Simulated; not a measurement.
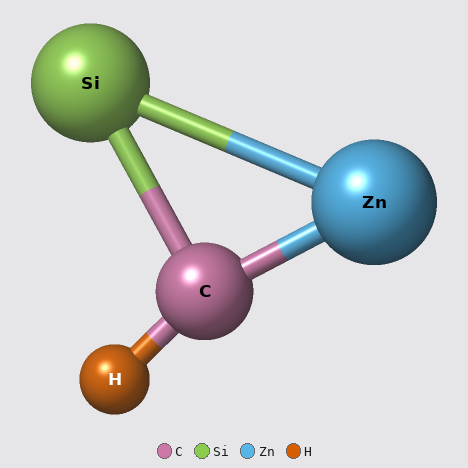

Starting geometry of the run.

Input:

```yaml
crystal:
  periodic: [false, false, false]
  atoms:
    - {symbol: C, position_ang: [-0.193764, 0.347274, -0.225902]}
    - {symbol: Si, position_ang: [1.251430, -0.950526, 0.489651]}
    - {symbol: Zn, position_ang: [-1.419279, -0.437960, 0.582003]}
    - {symbol: H, position_ang: [0.361613, 1.041203, -0.845743]}
basis:
  gaussian: {orbitals: def2-SVP}
magnetization: {spin_polarized: true, initial_magnetization: 1}
hamiltonian: {xc: pbe, dispersion: d4}
relax: {f_tol: 0.03, max_steps: 250}
```

It was started with:

```sh
dft run in.yaml --threads 2 --pin off --events-out ev --progress --plain --max-ram 4352MiB
```

Output (its end):

```
mean field -57324.43871548 eV, -2106.6342668939 hartree, gradient 1.2e-5 eV, S^2 0.752209; 2 other end points of the search recorded, 0 dependent functions left out
the calculation of the forces begins
reference -57324.43875550 eV, -2106.6342683645 hartree; 26, 25 occupied and 42, 43 virtual orbitals, 770 factors
Total energy: -57324.53621828 eV, -2106.6378500557 hartree
Atom 0 at     0.294044     0.241131    -0.220323 Å, force    -0.024792     0.002484     0.001954 eV/Å
Atom 1 at     1.194467    -0.959563     0.562341 Å, force     0.017661    -0.006230     0.002152 eV/Å
Atom 2 at    -1.525948    -0.396637     0.500578 Å, force     0.001485     0.006810    -0.005365 eV/Å
Atom 3 at     0.037437     1.115060    -0.842586 Å, force     0.005646    -0.003063     0.001260 eV/Å
Dipole moment:    -0.258808     0.060468    -0.010972 e Å
```

Time and hardware: the run behind this (4 atoms in its input) took 22 s on 2 threads of Arm Neoverse V2. The host was shared with other jobs. The program was a development build.
